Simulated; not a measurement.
# Simulated STM of 1T-SnSTe, 2 layers, AA, part 2 of 3

Wanted: filled- and empty-state images of 1T-SnSTe, 2 layers, AA.

Plane-wave DFT, PBE-D3(BJ), built-in PAW (the session's first sound run).

So far. Step 2 (Relaxing the slab): The lattice constant a goes from 3.742 to 3.852 Å.

### Step 3. Band densities for the images

This step: plane-wave DFT, PBE-D3(BJ), built-in PAW; Tersoff-Hamann images.

In the Tersoff-Hamann model the current follows the density of the states between the Fermi level and the bias, at the tip's place. That density is a faint tail, so the mesh is dense, empty bands are added and converged tightly, and narrow windows give the spectrum.

The cell differs from the one that the last finished run ended in (c 47.011 → 26.556 Å).

File input.yaml:

```yaml
crystal:
  lattice:
    - [3.8521342431, 0.0, 0.0]
    - [-1.9260671216, 3.3360461133, 0.0]
    - [0.0, 0.0, 26.5558714174]
  atoms:
    - { symbol: Te, position: [0.6666666667, 0.3333333333, 0.3200798749] }
    - { symbol: Sn, position: [0.0, 0.0, 0.3911602761] }
    - { symbol: S, position: [0.3333333333, 0.6666666667, 0.4454784965] }
    - { symbol: Te, position: [0.6666666667, 0.3333333333, 0.5543707944] }
    - { symbol: Sn, position: [0.0, 0.0, 0.6260521874] }
    - { symbol: S, position: [0.3333333333, 0.6666666667, 0.6799201251] }
kpoints:
  mp_grid: { grid: [18, 18, 1] }
hamiltonian:
  xc: pbe
  dispersion: d3bj
scf:
  occupations: { method: fermi_dirac, width: 0.05 }
  convergence: { dr2_threshold: 1.0e-09 }
  n_extra_bands: 13
efield:
  axis: 3
  dipole_correction: true
  ramp_position: 0.97
  ramp_width: 0.06
output:
  band_densities:
    - { e_range: [-1.0, 0] }
    - { e_range: [-1.5, 0] }
    - { e_range: [-2.5, 0] }
    - { e_range: [0, 1.0] }
    - { e_range: [0, 1.5] }
    - { e_range: [0, 2.5] }
    - { e_range: [-3.0, -2.8] }
    - { e_range: [-2.8, -2.6] }
    - { e_range: [-2.6, -2.4] }
    - { e_range: [-2.4, -2.2] }
    - { e_range: [-2.2, -2.0] }
    - { e_range: [-2.0, -1.8] }
    - { e_range: [-1.8, -1.6] }
    - { e_range: [-1.6, -1.4] }
    - { e_range: [-1.4, -1.2] }
    - { e_range: [-1.2, -1.0] }
    - { e_range: [-1.0, -0.8] }
    - { e_range: [-0.8, -0.6] }
    - { e_range: [-0.6, -0.4] }
    - { e_range: [-0.4, -0.2] }
    - { e_range: [-0.2, 0.0] }
    - { e_range: [0.0, 0.2] }
    - { e_range: [0.2, 0.4] }
    - { e_range: [0.4, 0.6] }
    - { e_range: [0.6, 0.8] }
    - { e_range: [0.8, 1.0] }
    - { e_range: [1.0, 1.2] }
    - { e_range: [1.2, 1.4] }
    - { e_range: [1.4, 1.6] }
    - { e_range: [1.6, 1.8] }
    - { e_range: [1.8, 2.0] }
    - { e_range: [2.0, 2.2] }
    - { e_range: [2.2, 2.4] }
    - { e_range: [2.4, 2.6] }
    - { e_range: [2.6, 2.8] }
    - { e_range: [2.8, 3.0] }
  band_residual_tolerance: 0.0001
  dos: { projected: true, e_range: [-5, 4] }
  write_potential: true
  write_density: true
  volumetric_format: npy
```

Started as:

```sh
dft run input.yaml --threads 2 --pin off --max-ram 3072MiB --backend cpu --events-out ev --progress --plain --runs-dir out
```

Numbers of over 12 decimals in the logs are rounded to 6 here.

The log of the run:

```text
[...]
Crystal: 6 atoms, lattice volume = 341.267 Å³
Basis set: ecut = 420 eV, 6689 PW (Γ)
Bands: 49, of which v1, the nominal top of the filled ones, is band 36 counted from 1 (35 counted from 0)
Symmetry: 6 space group operations
[...]
k-points: 37 of 324 (time reversal used)
[...]
SCF iter   1: F=—  HF=-27815.272004 eV  |F-HF|=—  |Δ(HF+E_count)|=         —  Δρ=3.57e-3  dr2=1.10e0  ethr=1.77e-3  p=-0.112 e·Å  D=-5.91e-2 V/Å  ΔV_dip=1.57 eV  dr2_dipole=6.73e-1  V_vac-E_F(+/−)=5.88/4.31 eV  ⟨swp⟩=9.2  Hψ=9143  notcnv=0  defer=78
efield: sawtooth ramp at fractional position 0.9700 (set: `efield.ramp_position`, or a place that a band, a saddle search or an elastic batch's reference lends), width 0.0600; the density the first Hamiltonian is built on has a dipole p = -0.112 e·Å; the dipole correction subtracts the counter field D = -5.91e-2 V/Å, which shifts the + side's vacuum level by +1.57 eV against the − side's; the planar-averaged density in the ramp window peaks in size at 1.3e-5 e/Å³
[...]
SCF iter   2: F=—  HF=-27815.265416 eV  |F-HF|=—  |Δ(HF+E_count)|=   6.59e-3  Δρ=3.60e-3  dr2=9.05e-1  ethr=1.52e-3  p=-0.005 e·Å  D=-2.40e-3 V/Å  ΔV_dip=0.06 eV  dr2_dipole=5.82e-1  V_vac-E_F(+/−)=5.17/5.11 eV  ⟨swp⟩=3.0  Hψ=2586  notcnv=0  defer=153
[...]
SCF iter  10: F=-27815.217974 eV  HF=-27815.217974 eV  |F-HF|=1.64e-10  |Δ(HF+E_count)|=  7.17e-10  Δρ=1.13e-7  dr2=4.31e-11  ethr=1.39e-12  p=-0.054 e·Å  D=-2.87e-2 V/Å  ΔV_dip=0.76 eV  dr2_dipole=7.13e-12  V_vac-E_F(+/−)=5.49/4.73 eV  ⟨swp⟩=5.4  Hψ=4158  notcnv=0
SCF 1 converged in 10 iterations: F = -27815.217974 eV  dr2 = 4.31e-11
[...]
WARN: The output density's exchange-correlation potential varies sharply where the density is thin. Do not read a vacuum level from v_tot or v_xc, or from such a field of the output density. On a cell that repeats whose density bears no net charge and no dipole along the vacuum's axis use v_es (v_loc + v_h of the components); under efield.dipole_correction with no amplitude use v_es + v_field, which holds any externa [...]
SCF converged after 10 iterations
Free energy (F): -27815.217974 eV
[...]
Internal energy: -27815.200051 eV  (E = F + TS)
E sigma→0 (E₀):  -27815.209013 eV
Entropy (-TS):   -0.017923 eV (-2.987 meV/atom)
Fermi energy:    1.368317 eV
Dipole field:    D = -0.028731 V/Å  (p = -0.054185 e·Å, saw-weighted, corrected)
Work function:   Φ+ = 5.4898 eV   Φ− = 4.7268 eV
Levels:          The Fermi level and band energies are counted from a zero that moves with the ramp; work functions are not
[...]
--- Band table (eV; the first three rows and the last of 37) ---
  k-point 0: bands = [... 32 lower, 1.5562, 1.5562, 1.6295, 1.6310, 1.6310, 2.3990, 4.2729, 4.5840, ... 9 higher]
  k-point 1: bands = [... 32 lower, 1.1904, 1.3305, 1.5120, 1.5909, 1.9032, 2.4907, 4.4495, 4.6267, ... 9 higher]
  k-point 2: bands = [... 32 lower, 0.5625, 0.7422, 1.3880, 1.4870, 2.2700, 2.6063, 4.4570, 4.5872, ... 9 higher]
  k-point 36: bands = [... 32 lower, -0.9811, -0.4941, -0.2110, 0.2438, 1.5528, 2.2291, 4.7153, 5.3018, ... 9 higher]
--- Band densities, each state counted as filled ---
  window                                       electrons  max residual (eV)  cut levels
  e_range: [-1, 0]                              2.462963             4.5e-6           0
  e_range: [-1.5, 0]                            5.382716             4.5e-6           0
  e_range: [-2.5, 0]                            9.617284             4.5e-6           0
  e_range: [0, 1]                               3.000000             4.6e-5           0
  e_range: [0, 1.5]                             4.006173             4.6e-5           0
  e_range: [0, 2.5]                             4.006173             4.6e-5           0
  e_range: [-3, -2.8]                           1.166667             3.8e-6           0
  e_range: [-2.8, -2.6]                         0.524691             3.8e-6           0
  e_range: [-2.6, -2.4]                         0.740741             4.0e-6           0
  e_range: [-2.4, -2.2]                         0.864198             4.3e-6           0
  e_range: [-2.2, -2]                           0.716049             4.2e-6           0
  e_range: [-2, -1.8]                           1.376543             4.3e-6           0
  e_range: [-1.8, -1.6]                         0.444444             4.2e-6           0
  e_range: [-1.6, -1.4]                         1.185185             4.2e-6           0
  e_range: [-1.4, -1.2]                         0.925926             4.0e-6           0
  e_range: [-1.2, -1]                           1.234568             4.2e-6           0
  e_range: [-1, -0.8]                           0.611111             3.9e-6           0
  e_range: [-0.8, -0.6]                         0.537037             4.2e-6           0
  e_range: [-0.6, -0.4]                         0.500000             4.3e-6           0
  e_range: [-0.4, -0.2]                         0.370370             4.2e-6           0
  e_range: [-0.2, 0]                            0.444444             4.5e-6           0
  e_range: [0, 0.2]                             0.561728             3.8e-5           0
  e_range: [0.2, 0.4]                           0.759259             4.6e-5           0
  e_range: [0.4, 0.6]                           0.518519             4.1e-5           0
  e_range: [0.6, 0.8]                           0.481481             3.5e-5           0
  e_range: [0.8, 1]                             0.679012             3.7e-5           0
  e_range: [1, 1.2]                             0.635802             3.6e-5           0
  e_range: [1.2, 1.4]                           0.370370             3.1e-5           0
  e_range: [1.4, 1.6]                           0.000000                  -           0
  e_range: [1.6, 1.8]                           0.000000                  -           0
  e_range: [1.8, 2]                             0.000000                  -           0
  e_range: [2, 2.2]                             0.000000                  -           0
  e_range: [2.2, 2.4]                           0.000000                  -           0
  e_range: [2.4, 2.6]                           0.000000                  -           0
  e_range: [2.6, 2.8]                           0.000000                  -           0
  e_range: [2.8, 3]                             0.098765             3.6e-5           0
```

The job ended after 13 s (2 threads of AMD EPYC 9R45, shared host; peak memory 1 GiB).

The column dr2 measures how far the density is from self-consistency, as an energy; F and HF (Harris–Foulkes) agree once it is small.

Numbers from this step:

| Property | Result |
| --- | --- |
| energy at zero smearing | -27815.2090 eV |
| work function, upper face | 5.490 eV |
| work function, lower face | 4.727 eV |
| dipole along the normal | -0.05419 e·Å |
| decay constant at -1 V | 1.351 Å⁻¹ |
| decay constant at -1.5 V | 1.423 Å⁻¹ |
| decay constant at -2.5 V | 1.443 Å⁻¹ |
| decay constant at +1 V | 1.280 Å⁻¹ |
| decay constant at +1.5 V | 1.179 Å⁻¹ |
| decay constant at +2.5 V | 1.179 Å⁻¹ |
| step between the vacuum levels | 0.7630 eV |

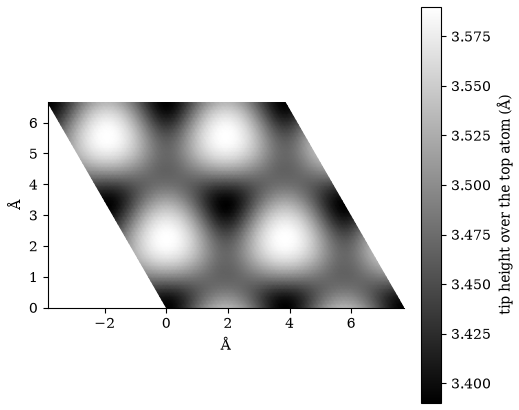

Tip height over the top atom over a1 and a2. Constant current at the density 1.889e-05 e/Å^3, sample bias +1.5 V. The cell is repeated, with its origin at the lower left corner.

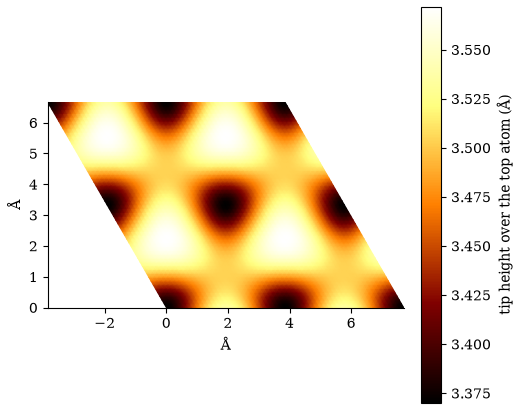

Tip height over the top atom over a1 and a2. Constant current at the density 1.056e-05 e/Å^3, sample bias +1 V. The cell is repeated, with its origin at the lower left corner.

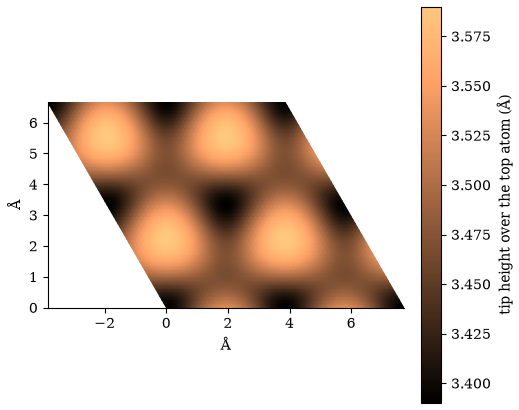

Tip height over the top atom over a1 and a2. Constant current at the density 1.889e-05 e/Å^3, sample bias +2.5 V. The cell is repeated, with its origin at the lower left corner.

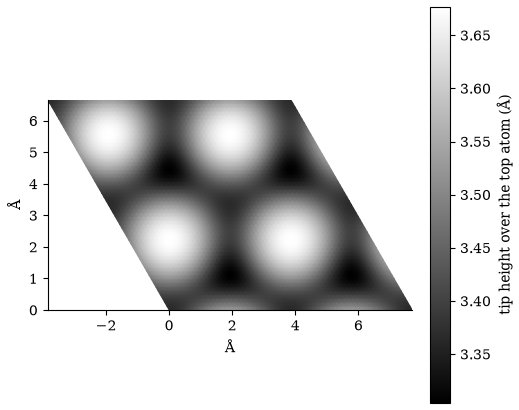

Tip height over the top atom over a1 and a2. Constant current at the density 1.436e-05 e/Å^3, sample bias -1.5 V. The cell is repeated, with its origin at the lower left corner.

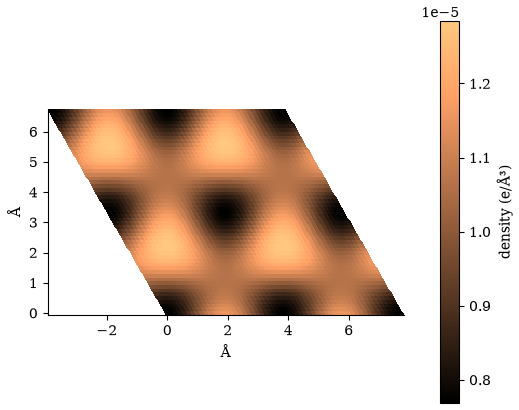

Density over a1 and a2. Constant height 3.5 Å over the top atom, sample bias +1 V. The cell is repeated, with its origin at the lower left corner.

The local density of states 4 A over the top atom by energy, zero at the Fermi level; values in e/(Å³ eV):

| energy (eV) | mean over the cell | over S (atom 6) | over Sn (atom 5) | over Te (atom 4) |
| --- | --- | --- | --- | --- |
| -2.5 | 2.3e-6 | 3.2e-6 | 1.8e-6 | 2.0e-6 |
| -2.0 | 3.2e-6 | 5.4e-6 | 2.3e-6 | 2.1e-6 |
| -1.5 | 8.2e-6 | 1.3e-5 | 6.3e-6 | 5.7e-6 |
| -1.0 | 2.5e-6 | 3.7e-6 | 2.0e-6 | 1.7e-6 |
| -0.5 | 8.7e-7 | 1.0e-6 | 7.9e-7 | 7.9e-7 |
| 0.0 | 1.0e-6 | 1.2e-6 | 4.3e-7 | 1.3e-6 |
| 0.5 | 4.0e-6 | 4.3e-6 | 3.2e-6 | 4.3e-6 |
| 1.0 | 4.9e-6 | 5.7e-6 | 4.5e-6 | 4.5e-6 |
| 1.5 | 1.0e-300 | 1.0e-300 | 1.0e-300 | 1.0e-300 |
| 2.0 | 1.0e-300 | 1.0e-300 | 1.0e-300 | 1.0e-300 |
| 2.5 | 1.0e-300 | 1.0e-300 | 1.0e-300 | 1.0e-300 |

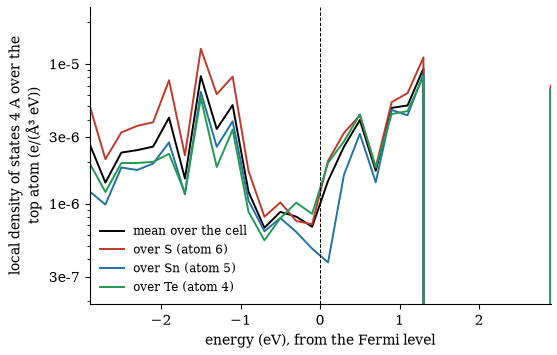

Local density of states 4 A over the top atom against energy.

States from -2.5 to 0 eV. Table of planar mean of the window's density by height over the top atom:

| height over the top atom (Å) | planar mean of the window's density (e/Å³) |
| --- | --- |
| 1.50 | 0.00847 |
| 1.75 | 0.00421 |
| 2.00 | 0.00207 |
| 2.25 | 0.00102 |
| 2.50 | 5.0e-4 |
| 2.75 | 2.4e-4 |
| 3.00 | 1.2e-4 |
| 3.25 | 5.8e-5 |
| 3.50 | 2.8e-5 |
| 3.75 | 1.4e-5 |
| 4.00 | 6.6e-6 |
| 4.25 | 3.2e-6 |
| 4.50 | 1.6e-6 |
| 4.75 | 7.6e-7 |
| 5.00 | 3.7e-7 |
| 5.25 | 1.8e-7 |
| 5.50 | 8.9e-8 |
| 5.75 | 4.4e-8 |
| 6.00 | 2.1e-8 |
| 6.25 | 1.1e-8 |
| 6.50 | 5.2e-9 |
| 6.75 | 2.6e-9 |
| 7.00 | 1.3e-9 |

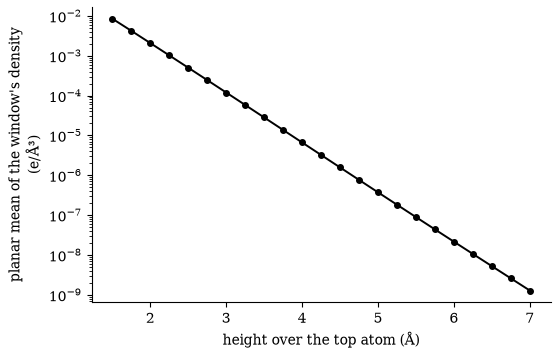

Planar mean of the window's density against height over the top atom.

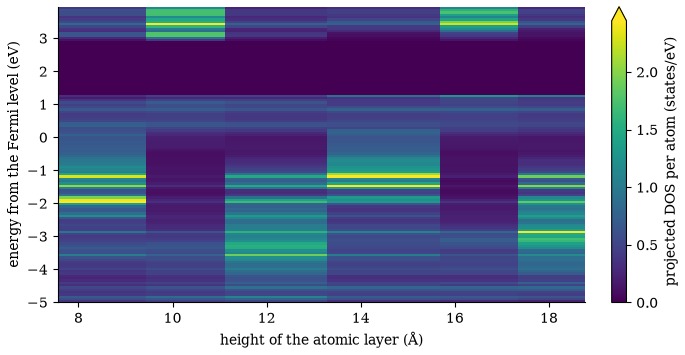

Projected DOS per atom over height of the atomic layer and energy from the Fermi level. Layers: Te Sn S Te Sn S from below.

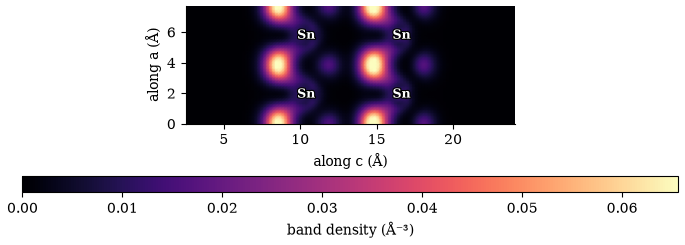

Band density in the ca plane at fractional y = 0.000, with atoms of Sn within 0.2 Å of it. The map starts off the cell's origin, so that atoms lie inside it. The far vacuum is left out of the map.

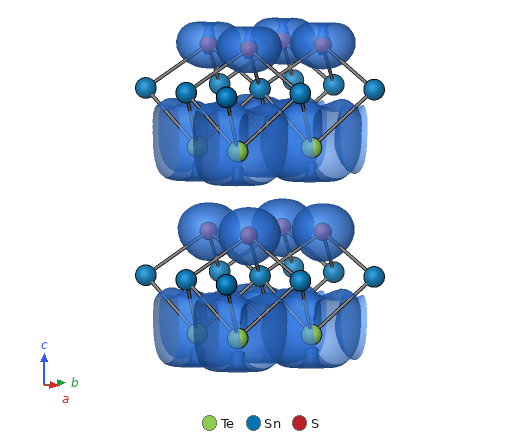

Surface of band density = 0.018 Å⁻³, which holds about 70 % of the integral of its size. 2×2×1 cells are drawn.

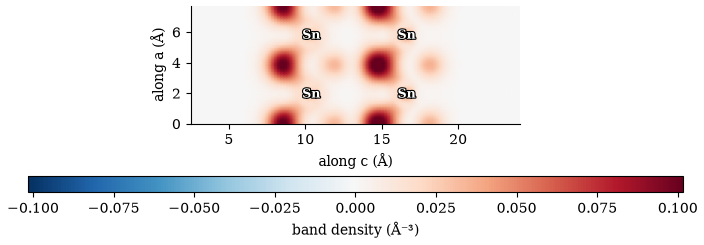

Band density in the ca plane at fractional y = 0.000, with atoms of Sn within 0.2 Å of it. The map starts off the cell's origin, so that atoms lie inside it. The far vacuum is left out of the map.

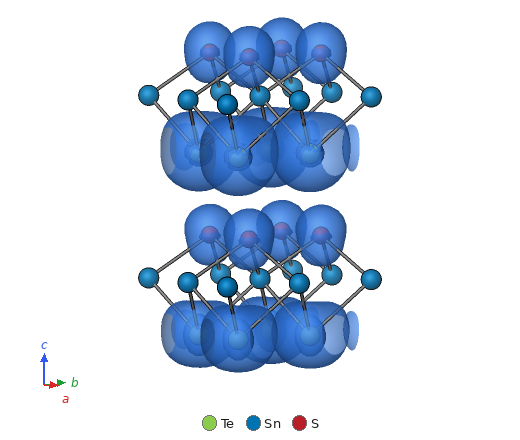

Surface of band density = 0.069 Å⁻³, which holds about 50 % of the integral of its size. 2×2×1 cells are drawn.

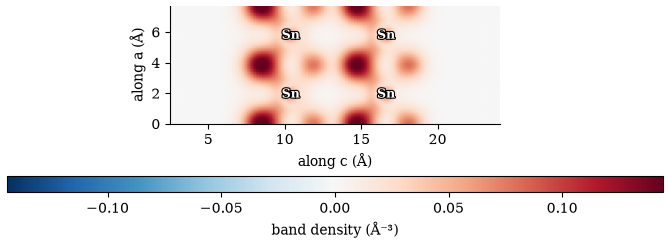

Band density in the ca plane at fractional y = 0.000, with atoms of Sn within 0.2 Å of it. The map starts off the cell's origin, so that atoms lie inside it. The far vacuum is left out of the map.

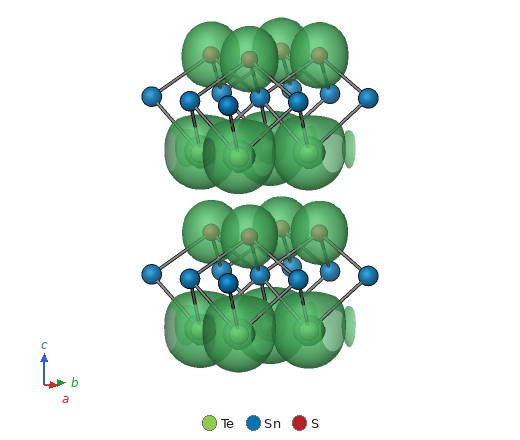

Surface of band density = 0.11 Å⁻³, which holds about 50 % of the integral of its size. 2×2×1 cells are drawn.

By hand: a state at energy E under a flat barrier decays with κ = 0.512 √(barrier in eV) Å⁻¹. For the window at +1 V the mean barrier is 5.49 − (+0.50) = 4.99 eV, so κ = 1.14 Å⁻¹ for states at the zone centre; the fit gives 1.28 Å⁻¹. It is larger, as for states with momentum along the surface, which decay faster.

Over the biases and setpoints the corrugation runs from 0.18 to 0.38 Å.

### Step 4. The same run with other settings

A run with a changed input: it repeats the earlier run that gave the images with kpoints.mp_grid.grid from [18, 18, 1] to [5, 5, 1]; its output block differs too.

input.yaml, the sections that differ from step 3:

```yaml
kpoints:
  mp_grid: { grid: [5, 5, 1] }
output:
  band_densities: [{ e_range: [-1.5, 0] }, { e_range: [0, 1.5] }]
  write_potential: true
  write_density: true
  volumetric_format: npy
# crystal, hamiltonian, scf, efield: as in step 3
```

The log of the run:

```text
[...]
Crystal: 6 atoms, lattice volume = 341.267 Å³
Basis set: ecut = 420 eV, 6689 PW (Γ)
Bands: 49, of which v1, the nominal top of the filled ones, is band 36 counted from 1 (35 counted from 0)
Symmetry: 6 space group operations
[...]
k-points: 5 of 25 (time reversal used)
[...]
SCF iter   1: F=—  HF=-27815.222275 eV  |F-HF|=—  |Δ(HF+E_count)|=         —  Δρ=3.36e-3  dr2=1.48e0  ethr=1.77e-3  p=-0.112 e·Å  D=-5.91e-2 V/Å  ΔV_dip=1.57 eV  dr2_dipole=8.91e-1  V_vac-E_F(+/−)=5.91/4.34 eV  ⟨swp⟩=8.8  Hψ=1187  notcnv=0  defer=12
[...]
SCF iter  10: F=-27815.175506 eV  HF=-27815.175506 eV  |F-HF|=1.06e-10  |Δ(HF+E_count)|=   1.38e-9  Δρ=1.71e-7  dr2=1.45e-10  ethr=1.39e-12  p=-0.057 e·Å  D=-3.04e-2 V/Å  ΔV_dip=0.81 eV  dr2_dipole=1.80e-11  V_vac-E_F(+/−)=5.62/4.81 eV  ⟨swp⟩=14.8  Hψ=991  notcnv=0
SCF 1 converged in 10 iterations: F = -27815.175506 eV  dr2 = 1.45e-10
[...]
SCF converged after 10 iterations
Free energy (F): -27815.175506 eV
[...]
Internal energy: -27815.152057 eV  (E = F + TS)
E sigma→0 (E₀):  -27815.163782 eV
Entropy (-TS):   -0.023449 eV (-3.908 meV/atom)
Fermi energy:    1.269712 eV
Dipole field:    D = -0.030436 V/Å  (p = -0.057402 e·Å, saw-weighted, corrected)
Work function:   Φ+ = 5.6171 eV   Φ− = 4.8088 eV
[...]
--- Band table (eV; the first three rows and the last of 5) ---
  k-point 0: bands = [... 32 lower, 1.5114, 1.5114, 1.5780, 1.5780, 1.6432, 2.4108, 4.2568, 4.5453, ... 9 higher]
  k-point 1: bands = [... 32 lower, -0.5599, 0.2558, 1.0570, 1.2106, 2.2437, 2.6164, 4.2539, 4.7149, ... 9 higher]
  k-point 2: bands = [... 32 lower, -0.4723, -0.1397, 0.5099, 0.7580, 1.1555, 1.5419, 4.4103, 4.7124, ... 9 higher]
  k-point 4: bands = [... 32 lower, -0.7892, -0.5087, -0.1748, 0.1443, 1.7348, 2.0044, 4.9210, 5.1786, ... 9 higher]
--- Band densities, each state counted as filled ---
  window                                       electrons  max residual (eV)  cut levels
  e_range: [-1.5, 0]                            5.360000             5.5e-6           0
  e_range: [0, 1.5]                             3.840000             4.3e-5           0
```

The job ended after 1.8 s (2 threads; peak memory 0.63 GiB).

| quantity | this run | earlier run | difference |
| --- | --- | --- | --- |
| work function, upper face (eV) | 5.617 | 5.490 | 0.13 |
| work function, lower face (eV) | 4.809 | 4.727 | 0.082 |
| dipole along the normal (e·Å) | -0.05740 | -0.05419 | -0.0032 |
| decay constant at -1.5 V (Å⁻¹) | 1.441 | 1.423 | 0.018 |
| corrugation at -1.5 V, setpoint from 3.5 Å (Å) | 0.3610 | 0.3756 | -0.015 |
| decay constant at +1.5 V (Å⁻¹) | 1.205 | 1.179 | 0.026 |
| corrugation at +1.5 V, setpoint from 3.5 Å (Å) | 0.2093 | 0.2013 | 0.0080 |

What moves beyond 0.01 in its unit (for the dipole 0.5 % and 5e-5 e·Å, for corrugations under 0.1 Å a tenth of their size): work function, upper face (+0.127 eV), dipole along the normal (-0.00322 e·Å), work function, lower face (+0.082 eV), decay constant at +1.5 V (+0.0261 Å⁻¹) and decay constant at -1.5 V (+0.018 Å⁻¹), among others.

The change shows in the results, which are not taken further.

[end of part 2 of 3]

[Logs are printed without paths, hosts, clocks, repeated set-up lines and the standing remarks that a program may print on its own settings, such as how far it seeks lower states.]

[Hosts, paths, dates, database ids (printed as entryN), source tags and the programs' standing remarks are cut or masked in the printed files.]
